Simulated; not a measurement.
**C6H4F2 (1,3-difluorobenzene) at CCSD/6-31G(d) (spherical functions)**

What is the electronic atomisation energy of C6H4F2 (1,3-difluorobenzene) at CCSD/6-31G* (spherical functions)? 

Program for the calculation: unnamed code.

33 further runs of the same task are left out: 33 set aside as unsound or not needed. Runs told in other sessions of the task aren't counted.

### Step 1. The system as given

C6H4F2: 12 atoms, total charge 0, spin state singlet. As SMILES, `Fc1cccc(F)c1`. Geometry: relaxed at PBE0-D4/def2-TZVP.

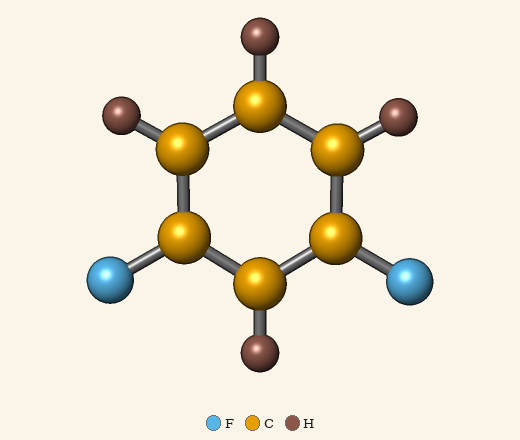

Viewed from a chosen angle; fluorine blue, carbon amber, hydrogen brown.

### Step 2. The energy at CCSD/6-31G(d) (spherical functions)

Input file molecule.yaml:

```yaml
crystal:
  periodic: [false, false, false]
  atoms:
    - {symbol: F, position_ang: [0.619220, -1.614780, 2.055810]}
    - {symbol: C, position_ang: [0.322940, -0.807060, 1.033310]}
    - {symbol: C, position_ang: [1.302290, 0.029170, 0.533120]}
    - {symbol: C, position_ang: [0.976280, 0.860160, -0.528010]}
    - {symbol: C, position_ang: [-0.297180, 0.856390, -1.076710]}
    - {symbol: C, position_ang: [-1.238430, 0.000440, -0.538180]}
    - {symbol: F, position_ang: [-2.470910, -0.016650, -1.054340]}
    - {symbol: C, position_ang: [-0.958450, -0.844460, 0.518360]}
    - {symbol: H, position_ang: [2.291500, 0.021050, 0.971580]}
    - {symbol: H, position_ang: [1.729470, 1.523770, -0.935360]}
    - {symbol: H, position_ang: [-0.566230, 1.499010, -1.904650]}
    - {symbol: H, position_ang: [-1.710490, -1.507050, 0.925080]}
basis:
  gaussian: {orbitals: 6-31G_st_-spherical.json}
correlation: {method: ccsd, frozen_orbitals: {C: 1, F: 1, H: 0}}
accuracy: high
scf: {omitted_lower_state_checks: [cluster_reference, increment]}
```

The basis set 6-31G* is read from a file made from the Basis Set Exchange's data (not shown).

Command:

```console
$ dft run molecule.yaml --threads 1 --pin off --max-ram 3480MiB --events-out events.jsonl --progress --plain --runs-dir runs
```

Output:

```text
Warning: RAYON_NUM_THREADS=1 ignored (pool sized by the plan → 1); use --threads N
[... 11 lines left out ...]
8 core orbitals not correlated: weight in the atoms' cores, before any rotation towards them, 1.000 or more for the frozen orbitals, at most 0.000 for the correlated occupied ones
[... 24 lines left out ...]
Total energy: -11687.62504597 eV, -429.5122982825 hartree
Checks for a lower state left out: cluster_reference, increment
```

Run time: 1.8 min. Hardware: 1 thread of Arm Neoverse V2, shared host; peak memory 1.4 GiB.

### Step 3. The C atom, same level

Input file molecule.yaml:

```yaml
crystal:
  periodic: [false, false, false]
  atoms:
    - {symbol: C, position_ang: [0.000000, 0.000000, 0.000000]}
basis:
  gaussian: {orbitals: 6-31G_st_-spherical.json}
magnetization: {spin_polarized: true, initial_magnetization: 2}
correlation: {method: ccsd, frozen_orbitals: {C: 1}}
accuracy: high
scf: {omitted_lower_state_checks: [cluster_reference, increment]}
```

The basis set 6-31G* is read from a file made from the Basis Set Exchange's data (not shown).

Run the same way, it converges to -37.75036 Eh (log not shown).

### Step 4. The F atom at the same level

Input file job.yaml:

```yaml
crystal:
  periodic: [false, false, false]
  atoms:
    - symbol: F
      position_ang: [0.000000, 0.000000, 0.000000]
basis:
  gaussian: {orbitals: 6-31G_st_-spherical.json}
magnetization: {spin_polarized: true, initial_magnetization: 1}
correlation: {method: ccsd, frozen_orbitals: {F: 1}}
accuracy: high
scf: {omitted_lower_state_checks: [cluster_reference, increment]}
```

The basis set 6-31G* is read from a file made from the Basis Set Exchange's data (not shown).

Run the same way, it converges to -99.49567 Eh (log not shown).

### Step 5. The H atom: the energy at UHF/6-31G(d) (spherical functions)

Input file in.yaml:

```yaml
crystal:
  periodic: [false, false, false]
  atoms:
    - {symbol: H, position_ang: [0.000000, 0.000000, 0.000000]}
basis:
  gaussian: {orbitals: "6-31G*"}
total_charge: 0
magnetization: {spin_polarized: true, initial_magnetization: 1}
hamiltonian: {xc: hf}
accuracy: high
```

Run the same way, it converges to -0.49823 Eh (log not shown).

### Step 6. Results

Level: CCSD/6-31G* (spherical functions), 8 core orbitals frozen.

```
                                             quantity          value
                               molecule: total energy  -429.51230 Eh
molecule: correlation energy (8 core orbitals frozen)    -1109.7 mEh
                              molecule: T1 diagnostic          0.012
                                 C atom: total energy   -37.75036 Eh
   C atom: correlation energy (1 core orbital frozen)      -69.8 mEh
            C atom: ⟨S²⟩ of the reference determinant          2.005
                                C atom: T1 diagnostic          0.006
                                 F atom: total energy   -99.49567 Eh
   F atom: correlation energy (1 core orbital frozen)     -132.3 mEh
            F atom: ⟨S²⟩ of the reference determinant          0.753
                                F atom: T1 diagnostic          0.005
                                 H atom: total energy    -0.49823 Eh
                                         H atom: ⟨S²⟩          0.750
                        electronic atomisation energy      55.127 eV
```

Taking the molecule apart into free atoms costs 55.13 eV (1271 kcal/mol), before zero-point energy and without spin-orbit coupling. The restricted solution (molecule) is unstable to spin breaking: an unrestricted one lies lower.
